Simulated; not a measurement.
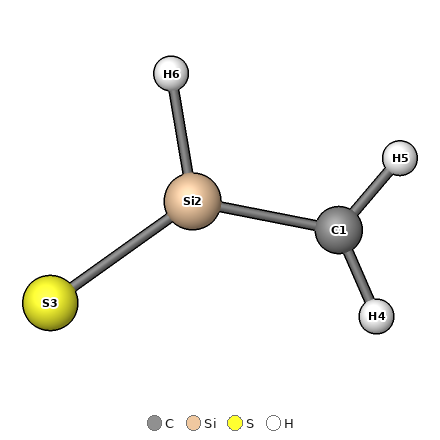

The system is CH3SSi, SMILES C=[SiH][S-], charge −1; the picture shows the reference structure. The first coordinate is: bond length C1–Si2; the second: dihedral H4–C1–Si2–S3. Nothing is relaxed (all other coordinates rigid). The scan uses a 7 × 8 grid; 35 points were computed and 21 follow by symmetry. Points are written as (first, second). All energies are given in kJ/mol relative to the lowest grid point. Energies and slopes of some neighbouring points disagree (a jump in structure or state, or too coarse a mesh). Computed with an electronic-structure code, RKS wB97M-V/def2-SVPD.

Its coordinates:

```xyz
6

C    -0.2639    0.5817   -0.7576
Si    0.1953   -0.4290    0.5647
S     0.8053   -2.3597    0.6976
H    -0.2830    0.2648   -1.8035
H    -0.5614    1.6171   -0.5634
H     0.1076    0.3251    1.8620
```

Range: bond length C1–Si2 from 1.519 to 2.158 Å; dihedral H4–C1–Si2–S3 from −180 to 135°.

> What landscape does the calculation give?

The lowest grid point is at (1.732 Å, 0°). Some other grid points that lie below all their computed neighbours, which need not make them true minima: (1.732 Å, −180°) (1.2 kJ/mol higher). The highest grid point, (2.158 Å, −90°), lies 249 kJ/mol above the lowest.

```tsv
dihedral H4–C1–Si2–S3 ↓, bond length C1–Si2 →	1.519	1.626	1.732	1.839	1.945	2.052	2.158
135	152	72	49	62	96	143	195
90	235	151	125	133	162	203	249
45	151	71	48	61	95	142	194
0	96	19	0	17	55	106	162
−45	151	71	48	61	95	142	194
−90	235	151	125	133	162	203	249
−135	152	72	49	62	96	143	195
−180	97	20	1	18	56	107	163
```

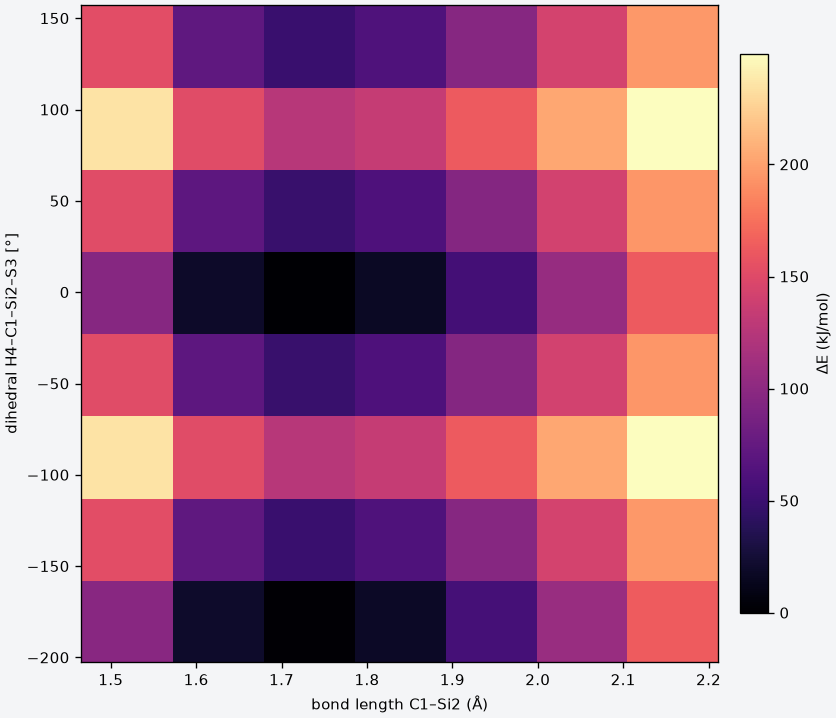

The picture shows one coloured cell a grid point.

Each point was launched as `dft run input.yaml --threads 1 --pin off --max-ram 2560MiB --backend cpu --events-out ev --progress --plain --runs-dir out`. Time for the 35 points that were run: 9.5 min on 1 thread of Arm Neoverse V1, on a shared host.
